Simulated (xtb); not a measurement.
# C3H2N2 (SMILES N#CC1=NC1) at GFN0-xTB

Aim: the energy change on altering one bond length of C3H2N2 at GFN0-xTB, from 2 runs. 

Program for the calculation: xtb 6.7.1.

13 further runs of the same task are left out: 13 set aside as unsound or not needed.

### Step 1. Starting point

C3H2N2: 7 atoms, total charge 0, spin state singlet. As SMILES, `N#CC1=NC1`. The coordinates come from a GFN2-xTB relaxation.

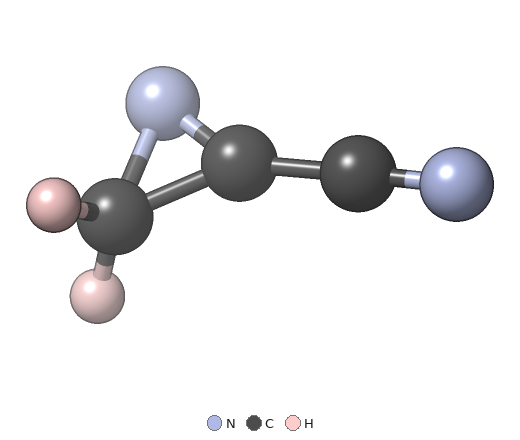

The structure, seen from a chosen angle (nitrogen light blue, carbon dark grey, hydrogen pink).

### Step 2. Energy and gradient at GFN0-xTB

The input, .CHRG:

```
0
```

The input, .UHF:

```
0
```

The input, coord:

```
$coord angs
     0.1199300    -2.2700700     1.5710700  N
     0.0375700    -1.4376800     0.7840100  C
    -0.0563400    -0.4181400    -0.1379200  C
    -0.2512300    -0.0686100    -1.3343400  N
     0.0078800     1.0275800    -0.3735000  C
     0.9716300     1.5166000    -0.4206500  H
    -0.8294400     1.6503200    -0.0886800  H
$end
```

Started as:

```sh
$ xtb coord --gfn 0 --grad > run.log
```

Standard output:

```text
* xtb version 6.7.1
[...]
          :  # basis functions                  24          :
[...]
          :  # electrons                        24          :
[...]
 Zeroth order Hamiltonian       ...        0 min,  0.000 sec ( 19.137%)
[...]
         ::                     SUMMARY                     ::
         :::::::::::::::::::::::::::::::::::::::::::::::::::::
         :: total energy             -13.228449809102 Eh    ::
         :: gradient norm              0.033569527458 Eh/a0 ::
         :: HOMO-LUMO gap              2.985619183512 eV    ::
         ::.................................................::
         :: H0 energy                -13.359274229093 Eh    ::
         :: repulsion energy           0.237271482570 Eh    ::
         :: electrostat energy        -0.070960240568 Eh    ::
         :: -> Gsolv                   0.000000000000 Eh    ::
         ::    -> Gsasa                0.000000000000 Eh    ::
         ::    -> Gshift               0.000000000000 Eh    ::
         :: dispersion energy         -0.001541862758 Eh    ::
         :: short-range corr.         -0.033944959253 Eh    ::
         :: add. restraining           0.000000000000 Eh    ::
         :: total charge              -0.000000000000 e     ::
         :::::::::::::::::::::::::::::::::::::::::::::::::::::
[...]
        12        2.0000           -0.4355187             -11.8511 (HOMO)
        13                         -0.3257992              -8.8654 (LUMO)
[...]
     #   Z          covCN         q      C6AA      α(0)
     1   7          0.911    -0.553    34.366     8.485
     2   6          1.892     0.435    22.282     7.615
     3   6          2.870     0.233    24.406     8.073
     4   7          1.816    -0.462    32.936     8.534
     5   6          3.735     0.084    21.556     6.705
     6   1          0.925     0.131     1.528     1.933
     7   1          0.925     0.131     1.528     1.933
[...]
     #   Z sym  total        # sym  WBO       # sym  WBO       # sym  WBO
 ---------------------------------------------------------------------------
     1   7      2.911 --     2      2.683     4      0.123
     2   6      3.857 --     1      2.683     3      1.109
     3   6      3.848 --     4      1.773     2      1.109     5      0.915
     4   7      2.886 --     3      1.773     5      0.924     1      0.123
     5   6      3.874 --     7      0.976     6      0.976     4      0.924
                             3      0.915
     6   1      0.995 --     5      0.976
     7   1      0.995 --     5      0.976
 ---------------------------------------------------------------------------
[...]
          | TOTAL ENERGY              -13.228449809102 Eh   |
          | GRADIENT NORM               0.033569527458 Eh/α |
          | HOMO-LUMO GAP               2.985619183512 eV   |
           -------------------------------------------------
[...]
```

Standard error:

```text
normal termination of xtb
```

It took 0.017 s on 1 thread of Arm Neoverse V2, shared host.

### Step 3. The distorted shape at the same level

.CHRG is that of step 2.

.UHF is that of step 2.

The input, coord:

```
$coord
      0.253249756866     -4.578766715720      3.230184453868  n
      0.097611913241     -3.005777586842      1.742856610220  c
     -0.106467169861     -0.790170081751     -0.260631027108  c
     -0.474755894290     -0.129654109411     -2.521537157133  n
      0.014891041862      1.941844771143     -0.705812707548  c
      1.836114594470      2.865958640607     -0.794913294324  h
     -1.567414436810      3.118652817992     -0.167580912732  h
$end
```

Started as:

```sh
$ xtb coord --gfn 0 --grad > run.log 2> xtb.err
```

Standard output, shortened:

```text
* xtb version 6.7.1
[...]
          :  # basis functions                  24          :
[...]
          :  # electrons                        24          :
[...]
 Zeroth order Hamiltonian       ...        0 min,  0.000 sec ( 19.074%)
[...]
         ::                     SUMMARY                     ::
         :::::::::::::::::::::::::::::::::::::::::::::::::::::
         :: total energy             -13.209791849773 Eh    ::
         :: gradient norm              0.097022244330 Eh/a0 ::
         :: HOMO-LUMO gap              3.410350310470 eV    ::
         ::.................................................::
         :: H0 energy                -13.314750613434 Eh    ::
         :: repulsion energy           0.211312079969 Eh    ::
         :: electrostat energy        -0.070846172284 Eh    ::
         :: -> Gsolv                   0.000000000000 Eh    ::
         ::    -> Gsasa                0.000000000000 Eh    ::
         ::    -> Gshift               0.000000000000 Eh    ::
         :: dispersion energy         -0.001507408421 Eh    ::
         :: short-range corr.         -0.033999735603 Eh    ::
         :: add. restraining           0.000000000000 Eh    ::
         :: total charge               0.000000000000 e     ::
         :::::::::::::::::::::::::::::::::::::::::::::::::::::
[...]
        12        2.0000           -0.4364153             -11.8755 (HOMO)
        13                         -0.3110872              -8.4651 (LUMO)
[...]
     #   Z sym  total        # sym  WBO       # sym  WBO       # sym  WBO
 ---------------------------------------------------------------------------
     1   7      2.957 --     2      2.800
     2   6      3.821 --     1      2.800     3      0.953
     3   6      3.817 --     4      1.842     2      0.953     5      0.951
     4   7      2.882 --     3      1.842     5      0.911
     5   6      3.874 --     7      0.976     6      0.976     3      0.951
                             4      0.911
     6   1      0.996 --     5      0.976
     7   1      0.996 --     5      0.976
 ---------------------------------------------------------------------------
[...]
          | TOTAL ENERGY              -13.209791849773 Eh   |
          | GRADIENT NORM               0.097022244330 Eh/α |
          | HOMO-LUMO GAP               3.410350310470 eV   |
           -------------------------------------------------
[...]
```

Standard error:

```text
normal termination of xtb
```

Run time: 0.017 s. Hardware: 1 thread of Arm Neoverse V2, shared host.

### Step 4. Results

At GFN0-xTB:

| quantity | value |
| --- | --- |
| first shape: total energy | -13.22845 Eh |
| first shape: dipole moment | 3.17 D |
| first shape: HOMO energy | -11.85 eV |
| first shape: LUMO energy | -8.87 eV |
| first shape: HOMO–LUMO gap | 2.99 eV |
| first shape: dispersion energy | -4.05 kJ/mol |
| first shape: largest force on an atom | 1.021 eV/Å |
| first shape: mean polarisability (D4 model) | 43.3 bohr³ |
| distorted shape: total energy | -13.20979 Eh |
| distorted shape: dipole moment | 2.84 D |
| distorted shape: HOMO energy | -11.88 eV |
| distorted shape: LUMO energy | -8.47 eV |
| distorted shape: HOMO–LUMO gap | 3.41 eV |
| distorted shape: dispersion energy | -3.96 kJ/mol |
| distorted shape: largest force on an atom | 3.532 eV/Å |
| distorted shape: mean polarisability (D4 model) | 43.3 bohr³ |
| energy change with the C2–C3 bond stretched from 1.378 to 1.584 Å | 0.508 eV |

**Reading.** With the C2–C3 bond stretched from 1.378 to 1.584 Å the energy rises by 0.51 eV (49.0 kJ/mol). The first shape isn't relaxed at this level, so the change isn't measured from a minimum. The largest force (first shape) is 1.02 eV/Å: the shape isn't a stationary point for this species at this level.
